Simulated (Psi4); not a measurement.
**GeH2I (SMILES [GeH2][I]): U-wB97X/def2-TZVP (core potential)**

Aim: the vertical doublet–quartet gap of GeH2I at U-wB97X/def2-TZVP (core potential), from 2 runs. 

Program for the calculation: Psi4 1.11.

3 further runs of the same task are left out: 3 set aside as unsound or not needed.

## Step 1: The system as given

GeH2I has 4 atoms, charge 0, and is taken as a doublet. SMILES: `[GeH2][I]`. The shape is that of a PBE0-D4/def2-TZVP optimisation.

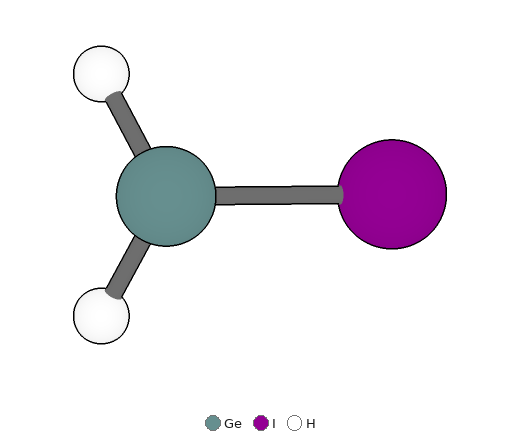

The structure, seen from a chosen angle (germanium teal, iodine purple, hydrogen white).

## Step 2: Energy and gradient at U-wB97X/def2-TZVP (core potential)

Input file calc.py:

```python
import psi4

psi4.set_memory(1600000000)
psi4.set_num_threads(1)
psi4.core.set_output_file('psi4.out', False)

mol = psi4.geometry("""
0 2
Ge    -0.05820356    -0.62606627    -0.82921182
I      2.81474706    -0.31010406     2.92926447
H     -2.77147233    -1.07128574     0.16043775
H      0.11999761     1.89331660    -2.29885183
units au
symmetry c1
""")

psi4.set_options({
    'basis': 'def2-TZVP',
    'reference': 'uks',
    'puream': True,
    'e_convergence': 1e-09,
    'd_convergence': 1e-08,
    'scf_type': 'pk',
    'dft_radial_points': 99,
    'dft_spherical_points': 590,
    'maxiter': 200,
})

e_tot = psi4.gradient('wb97x')
print('gradient / Eh bohr^-1')
print(e_tot.np.round(6))
```

Command:

```sh
$ python calc.py
```

psi4.out:

```text
[...]
    !!!  WARNING: ECP capability is in beta. Please check occupations closely.  !!!
[...]
  Running in c1 symmetry.
[...]
  Nuclear repulsion =  198.800056490403620
[...]
  Multiplicity = 2
[...]
  Nalpha       = 30
  Nbeta        = 29
[...]
    Number of basis functions: 110
[...]
   @UKS iter   1: -2374.18637958608224   -4.36220e+00   2.85499e-02 ADIIS/DIIS
[...]
   @UKS iter  16: -2375.99459695234918   -5.91172e-12   6.45761e-09 DIIS
[...]
   @S^2 Observed:                7.540058644E-01
[...]
    Orbital Energies [Eh]
    ---------------------
    Alpha Occupied:
       1A   -398.580529     2A    -49.833479     3A    -44.356346
       4A    -44.354928     5A    -44.353791     6A     -6.944105
       7A     -6.346023     8A     -4.975063     9A     -4.967367
      10A     -4.965909    11A     -4.523657    12A     -4.520077
      13A     -4.517134    14A     -2.031320    15A     -2.029171
      16A     -2.028012    17A     -2.021476    18A     -2.021427
      19A     -1.352997    20A     -1.351598    21A     -1.349117
      22A     -1.348876    23A     -1.346578    24A     -0.829697
      25A     -0.670075    26A     -0.476873    27A     -0.438352
      28A     -0.388524    29A     -0.365634    30A     -0.313107
    Alpha Virtual:
[...]
  @UKS Final Energy: -2375.99459695234918
   => Energetics <=
    Nuclear Repulsion Energy =            198.8000564904036196
    One-Electron Energy =               -3809.9811891837480289
    Two-Electron Energy =                1313.6185971475413226
    DFT Exchange-Correlation Energy =     -78.4320614065463531
    Empirical Dispersion Energy =           0.0000000000000000
    VV10 Nonlocal Energy =                  0.0000000000000000
    Total Energy =                      -2375.9945969523496387
[...]
 Multipole Moments:
 ------------------------------------------------------------------------------------
     Multipole            Electronic (a.u.)      Nuclear  (a.u.)        Total (a.u.)
 ------------------------------------------------------------------------------------
 L = 1.  Multiply by 2.5417464519 to convert [e a0] to [Debye]
 Dipole X            :         35.7038005          -36.0157310           -0.3119305
 Dipole Y            :          2.2863003           -2.2977403           -0.0114400
 Dipole Z            :         44.7312887          -45.1118433           -0.3805546
 Magnitude           :                                                    0.4921924
[...]
  -Total Gradient:
     Atom            X                  Y                   Z
    ------   -----------------  -----------------  -----------------
       1        0.000124771322    -0.001028943256    -0.001118405859
       2       -0.000301406549     0.000072868099    -0.000267592701
       3       -0.001005776847    -0.000176159204     0.000606365005
       4        0.000220813141     0.001067997199    -0.000428195997
[...]
```

The script printed:

```text
gradient / Eh bohr^-1
[[ 1.250e-04 -1.029e-03 -1.118e-03]
 [-3.010e-04  7.300e-05 -2.680e-04]
 [-1.006e-03 -1.760e-04  6.060e-04]
 [ 2.210e-04  1.068e-03 -4.280e-04]]
```

Wall time 55 s (1 thread of AMD EPYC 7R43 (Zen 3), shared host); peak memory 0.69 GiB.

## Step 3: The quartet at the same level

Input file input.in:

```
memory 1.6 GB

molecule mol {
  0 4
  Ge    -0.030800    -0.331300    -0.438800
  I      1.489500    -0.164100     1.550100
  H     -1.466600    -0.566900     0.084900
  H      0.063500     1.001900    -1.216500
  symmetry c1
}

set {
  reference            uks
  puream               true
  e_convergence        1e-09
  d_convergence        1e-08
  scf_type             pk
  dft_radial_points    99
  dft_spherical_points 590
  maxiter              200
}

e_tot, wfn = gradient('wb97x/def2-TZVP', return_wfn=True)
print_variables()
```

Command:

```sh
$ psi4 input.in input.out -n 1
```

input.out, shortened:

```text
[...]
    !!!  WARNING: ECP capability is in beta. Please check occupations closely.  !!!
[...]
  Running in c1 symmetry.
[...]
  Nuclear repulsion =  198.800056271228357
[...]
  Multiplicity = 4
[...]
  Nalpha       = 31
  Nbeta        = 28
[...]
    Number of basis functions: 110
[...]
   @UKS iter   1: -2373.81681913490365   -3.99263e+00   2.92122e-02 ADIIS/DIIS
[...]
   @UKS iter  18: -2375.80423168566404   -1.45519e-11   6.78767e-09 DIIS
[...]
   @S^2 Observed:                3.757094514E+00
[...]
  @UKS Final Energy: -2375.80423168566404
   => Energetics <=
    Nuclear Repulsion Energy =            198.8000562712283568
    One-Electron Energy =               -3810.0253136803175948
    Two-Electron Energy =                1313.8513372844938658
    DFT Exchange-Correlation Energy =     -78.4303115610688621
    Empirical Dispersion Energy =           0.0000000000000000
    VV10 Nonlocal Energy =                  0.0000000000000000
    Total Energy =                      -2375.8042316856640355
[...]
 Multipole Moments:
 ------------------------------------------------------------------------------------
     Multipole            Electronic (a.u.)      Nuclear  (a.u.)        Total (a.u.)
 ------------------------------------------------------------------------------------
 L = 1.  Multiply by 2.5417464519 to convert [e a0] to [Debye]
 Dipole X            :         36.4791305          -36.0157311            0.4633994
 Dipole Y            :          2.3418373           -2.2977403            0.0440971
 Dipole Z            :         45.7097637          -45.1118433            0.5979204
 Magnitude           :                                                    0.7577548
[...]
  -Total Gradient:
     Atom            X                  Y                   Z
    ------   -----------------  -----------------  -----------------
       1        0.055270368258    -0.002083737039     0.062439732980
       2       -0.059582180142    -0.002939531515    -0.073589966078
       3        0.003280532310     0.003698338656     0.004508942082
       4        0.000945287439     0.001291918193     0.006500392641
[...]
```

It took 57 s on 1 thread of AMD EPYC 7R43 (Zen 3), shared host; peak memory 0.7 GiB.

## Step 4: Results

At U-wB97X/def2-TZVP (core potential):

```
                                        quantity           value
                           doublet: total energy  -2375.99460 Eh
                          doublet: dipole moment          1.25 D
     doublet: HOMO energy (highest over α and β)        -8.52 eV
      doublet: LUMO energy (lowest over α and β)        -1.96 eV
                                   doublet: ⟨S²⟩           0.754
                           quartet: total energy  -2375.80423 Eh
                          quartet: dipole moment          1.93 D
     quartet: HOMO energy (highest over α and β)        -4.70 eV
      quartet: LUMO energy (lowest over α and β)        -4.36 eV
                                   quartet: ⟨S²⟩           3.757
               quartet: largest force on an atom      4.871 eV/Å
vertical energy of the quartet above the doublet        5.180 eV
```

At this shape the quartet lies 5.18 eV (500 kJ/mol) above the doublet.
